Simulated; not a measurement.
A series of calculations on C3H9Al and related structures

## 1. Relaxation

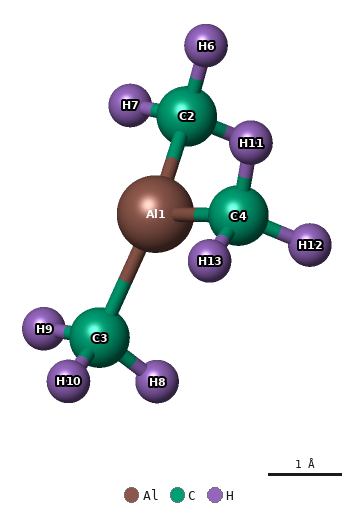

Starting structure of C₃H₉Al. The picture is a ball-and-stick view, seen from a free direction.



The calculation used RKS PBE0-D4/def2-TZVP.

Input file:
```yaml
crystal:
  periodic: [false, false, false]
  atoms:
    - {symbol: Al, position_ang: [-0.136133, -1.154069, -0.429993]}
    - {symbol: C, position_ang: [1.134216, -1.467712, 1.047446]}
    - {symbol: C, position_ang: [0.625515, -0.933926, -2.236370]}
    - {symbol: C, position_ang: [-1.917259, -1.985307, -0.255097]}
    - {symbol: H, position_ang: [1.520764, -2.489320, 0.940300]}
    - {symbol: H, position_ang: [0.674507, -1.415123, 2.038744]}
    - {symbol: H, position_ang: [2.009585, -0.810787, 1.044660]}
    - {symbol: H, position_ang: [0.936970, -1.916155, -2.613067]}
    - {symbol: H, position_ang: [1.515980, -0.298475, -2.262934]}
    - {symbol: H, position_ang: [-0.089992, -0.537590, -2.964083]}
    - {symbol: H, position_ang: [-2.356838, -1.839110, 0.736751]}
    - {symbol: H, position_ang: [-1.829744, -3.068633, -0.402406]}
    - {symbol: H, position_ang: [-2.635771, -1.622709, -0.996461]}
basis:
  gaussian: {orbitals: def2-TZVP}
hamiltonian: {xc: pbe0, dispersion: d4}
relax: {f_tol: 0.005, max_steps: 200}
```

Launched with:
```bash
dft run in.yaml --threads 5 --pin off --events-out ev --progress --plain --max-ram 66560MiB --backend cuda --devices 0, --max-vram 37GiB
```

> What does the optimiser find from here?

After 4 geometry steps the energy has fallen by 3.34 kcal/mol. The largest force component goes from 1.3 to 0.0042 eV/Å. The largest move after the best rigid fit is that of Al1, 0.31 Å. Largest moves by element: Al 0.31 Å, H 0.22 Å, C 0.04 Å. Some distances before and after: Al1–C2 1.974 → 1.959 Å. Among the angles between lasting bonds that change: C2–Al1–C3 117.0° → 119.9°, Al1–C2–H5 107.6° → 109.9°, Al1–C2–H7 114.7° → 112.6°.

Final geometry:

```xyz
13

Al   -0.0560   -1.4525   -0.4790
C     1.1574   -1.5005    1.0577
C     0.6260   -0.9559   -2.2466
C    -1.9238   -2.0022   -0.2675
H     1.6541   -2.4774    1.1104
H     0.6400   -1.3621    2.0111
H     1.9526   -0.7527    0.9895
H     0.9863   -1.8495   -2.7717
H     1.4714   -0.2642   -2.1946
H    -0.1415   -0.5095   -2.8850
H    -2.3206   -1.7695    0.7247
H    -2.0085   -3.0895   -0.3881
H    -2.5855   -1.5533   -1.0134
```

The end point in the same view:

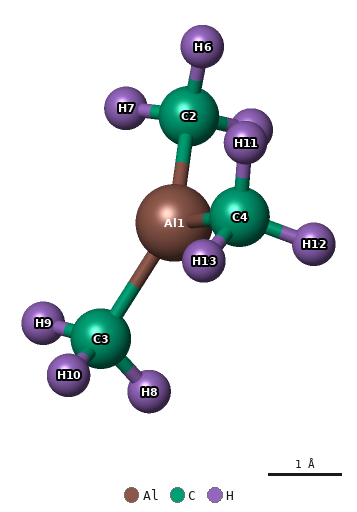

## 2. Relaxation

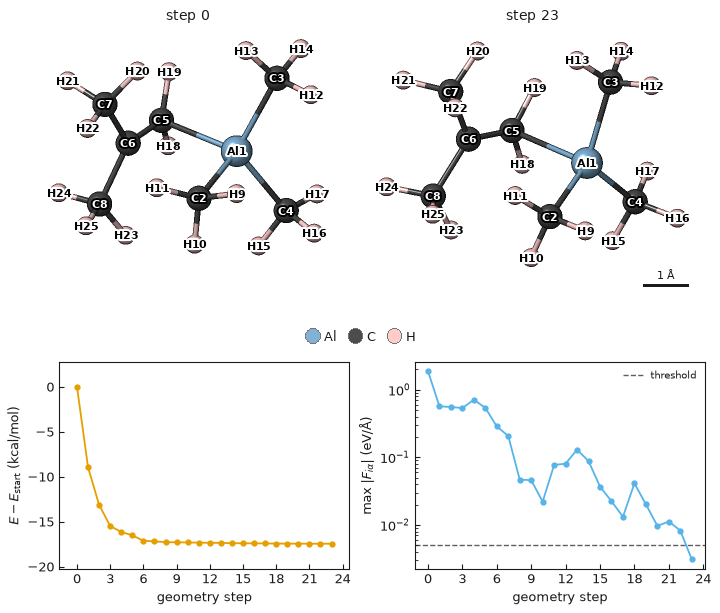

First and last geometry of a relaxation of C7H17Al (started from a transition state, displaced along its imaginary mode), with the history of the run. The picture is a ball-and-stick view, seen at a tilt.

Computed with RKS PBE0-D4/def2-TZVP.

Input file:
```yaml
crystal:
  periodic: [false, false, false]
  atoms:
    - {symbol: Al, position_ang: [-0.355403, -0.812510, -0.590698]}
    - {symbol: C, position_ang: [1.010357, -1.069272, 0.779107]}
    - {symbol: C, position_ang: [0.412968, -1.041565, -2.422764]}
    - {symbol: C, position_ang: [-1.853777, -2.006330, -0.025786]}
    - {symbol: C, position_ang: [-1.005461, 1.310893, -0.384417]}
    - {symbol: C, position_ang: [0.016114, 1.368664, 0.454998]}
    - {symbol: C, position_ang: [1.369509, 1.833145, -0.001577]}
    - {symbol: C, position_ang: [-0.193007, 1.306600, 1.943532]}
    - {symbol: H, position_ang: [1.446944, -1.933368, 0.289076]}
    - {symbol: H, position_ang: [0.483915, -1.340418, 1.701609]}
    - {symbol: H, position_ang: [1.829020, -0.368279, 1.060605]}
    - {symbol: H, position_ang: [0.820485, -2.065704, -2.463775]}
    - {symbol: H, position_ang: [1.268279, -0.377594, -2.595062]}
    - {symbol: H, position_ang: [-0.257868, -0.945303, -3.280917]}
    - {symbol: H, position_ang: [-2.259477, -1.719718, 0.950782]}
    - {symbol: H, position_ang: [-1.396247, -2.999582, 0.120700]}
    - {symbol: H, position_ang: [-2.693132, -2.147398, -0.711666]}
    - {symbol: H, position_ang: [-2.023944, 1.227481, 0.006657]}
    - {symbol: H, position_ang: [-0.874327, 1.687153, -1.407559]}
    - {symbol: H, position_ang: [1.632594, 1.473249, -0.996510]}
    - {symbol: H, position_ang: [1.234637, 2.918682, -0.054039]}
    - {symbol: H, position_ang: [2.194218, 1.619077, 0.681591]}
    - {symbol: H, position_ang: [-1.047946, 0.699020, 2.238444]}
    - {symbol: H, position_ang: [-0.434335, 2.355964, 2.165506]}
    - {symbol: H, position_ang: [0.675883, 1.027012, 2.542165]}
basis:
  gaussian: {orbitals: def2-TZVP}
hamiltonian: {xc: pbe0, dispersion: d4}
relax: {f_tol: 0.005, max_steps: 200}
```

Launched with:
```bash
dft run in.yaml --threads 5 --pin off --events-out ev --progress --plain --max-ram 66560MiB --backend cuda --devices 0, --max-vram 37GiB
```

### Did the run converge, and what did it change?

It converged. The largest moves after the best rigid fit, 0.88 Å, are those of H9 and H20. Largest moves by element: H 0.88 Å, C 0.50 Å, Al 0.44 Å. Some distances before and after: Al1–C5 2.230 → 2.513 Å, Al1–C3 2.000 → 1.973 Å, Al1–C2 1.951 → 1.974 Å, C5–C6 1.323 → 1.343 Å. Among the angles between lasting bonds that change: Al1–C2–H9 94.0° → 107.6°, Al1–C2–H11 127.5° → 114.7°, C2–Al1–C4 104.4° → 116.6°. Among other motions, torsion angles change about C6–C7 by about 35°, C6–C8 by about 20°, Al1–C2 by about 20°. The energy falls by 17.4 kcal/mol in 23 geometry steps. Largest force component: 1.9 eV/Å at the start, 0.0031 eV/Å at the end.

## 3. Reaction

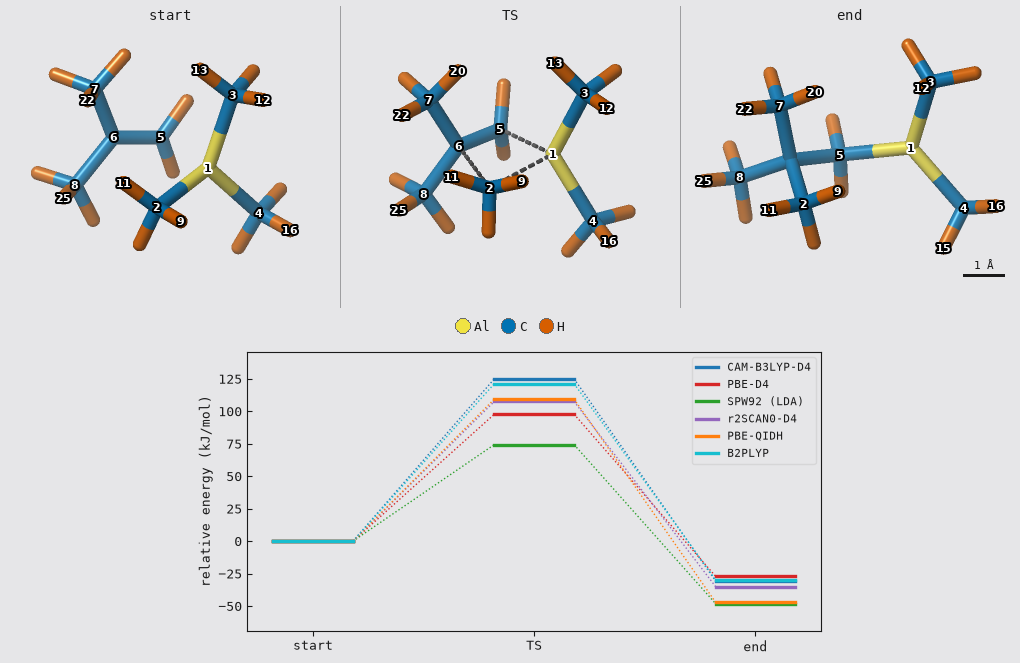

A reaction step of C$_{7}$H$_{17}$Al, with its energy diagram. Style: stick. Shown at a tilt. Dashed sticks mark bonds that form or break.

Stationary points at PBE0-D4/def2-TZVP, single-point energies with CAM-B3LYP-D4, PBE-D4, SPW92 (LDA), r2SCAN0-D4, PBE-QIDH, B2PLYP (def2-TZVPP where no basis is named). The energies are electronic, without zero-point or thermal terms, and both ends are the relaxed geometries reached downhill from the saddle, with any fragments still in contact.

What happens, and what does it cost?

Counted by bonded pieces, the start holds C₃H₉Al + C₄H₈ and the end holds C₇H₁₇Al. From the start over the saddle to the end, bonds form: Al–C (2.51 → 2.01 → 1.97 Å), C–C (3.30 → 2.16 → 1.53 Å). A bond breaks: Al–C (1.97 → 2.15 → 3.16 Å). The saddle has one imaginary mode, 442i cm⁻¹. With CAM-B3LYP-D4 the barrier is 125.2 kJ/mol from the start and 155.7 kJ/mol from the end, and the end lies 30.5 kJ/mol below the start.

```
       level  barrier from the start (kJ/mol)  barrier from the end (kJ/mol)  the end less the start (kJ/mol)
CAM-B3LYP-D4                            125.2                          155.7                            −30.5
      PBE-D4                             97.9                          124.9                            −26.9
 SPW92 (LDA)                             74.5                          122.5                            −48.0
  r2SCAN0-D4                            107.7                          142.6                            −34.9
    PBE-QIDH                            109.6                          156.5                            −46.9
      B2PLYP                            121.4                          151.0                            −29.5
```

## 4. Reaction

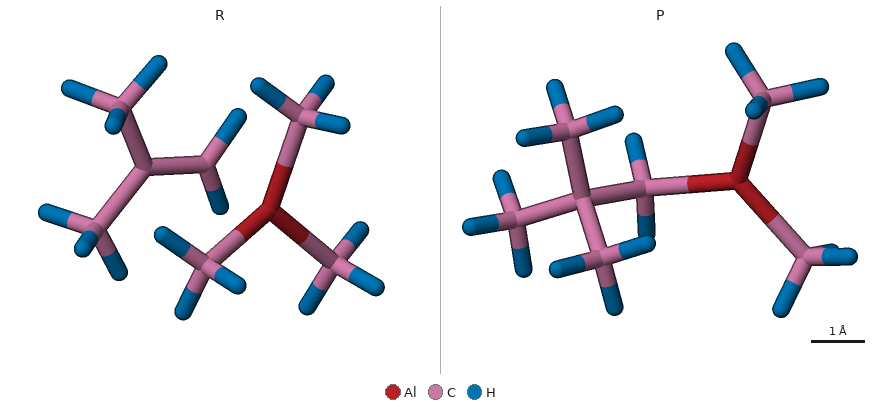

Reactant (R) and product (P) of one elementary step of C7H17Al. The picture is a stick view, seen at a tilt.

Stationary points at PBE0-D4/def2-TZVP, single-point energies with PBE0-D4, wB97M-V, CAM-B3LYP-D4 (def2-TZVPP where no basis is named). The energies are electronic, without zero-point or thermal terms, and both ends are the relaxed geometries reached downhill from the saddle, with any fragments still in contact.

Q: What is the transition state like, and how high is the barrier?

A: Counted by bonded pieces, R holds C₃H₉Al + C₄H₈ and P holds C₇H₁₇Al. From R over the saddle to P, bonds form: Al–C (2.51 → 2.01 → 1.97 Å), C–C (3.30 → 2.16 → 1.53 Å). A bond breaks: Al–C (1.97 → 2.15 → 3.16 Å). The saddle has one imaginary mode, 442i cm⁻¹. With PBE0-D4 the barrier is 25.4 kcal/mol from R and 34.2 kcal/mol from P, and P lies 8.8 kcal/mol below R.

```
       level  barrier from R (kcal/mol)  barrier from P (kcal/mol)  P less R (kcal/mol)
     PBE0-D4                       25.4                       34.2                 −8.8
     wB97M-V                       28.1                       35.8                 −7.7
CAM-B3LYP-D4                       29.9                       37.2                 −7.3
```

The saddle point in the same view, with dashed sticks for the bonds that form or break:

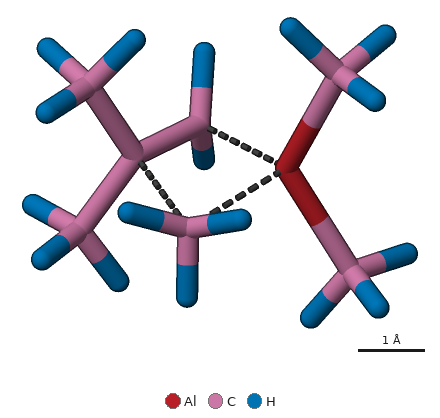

Run times: 28 timed runs behind this (inputs of 13 to 25 atoms) took 7.5 s to 8.4 min of wall time each (median 11 s), on one NVIDIA H100 GPU, with 5 threads of AMD EPYC 7R13. For example: PBE0-D4/def2-TZVPP (3 runs), 7.5 to 10 s each; PBE-D4/def2-TZVPP (3 runs), 9 to 9.5 s each; CAM-B3LYP-D4/def2-TZVPP (3 runs), 9 to 11 s each; wB97M-V/def2-TZVPP (3 runs), 11 to 16 s each; PBE0-D4/def2-TZVP, 93 s; PBE0-D4/def2-TZVP vibrational analysis (2 runs), 8.1 to 8.4 min each. This isn't a like-for-like benchmark. The hosts and some GPUs were shared, so the times are rough. The program was a development build.
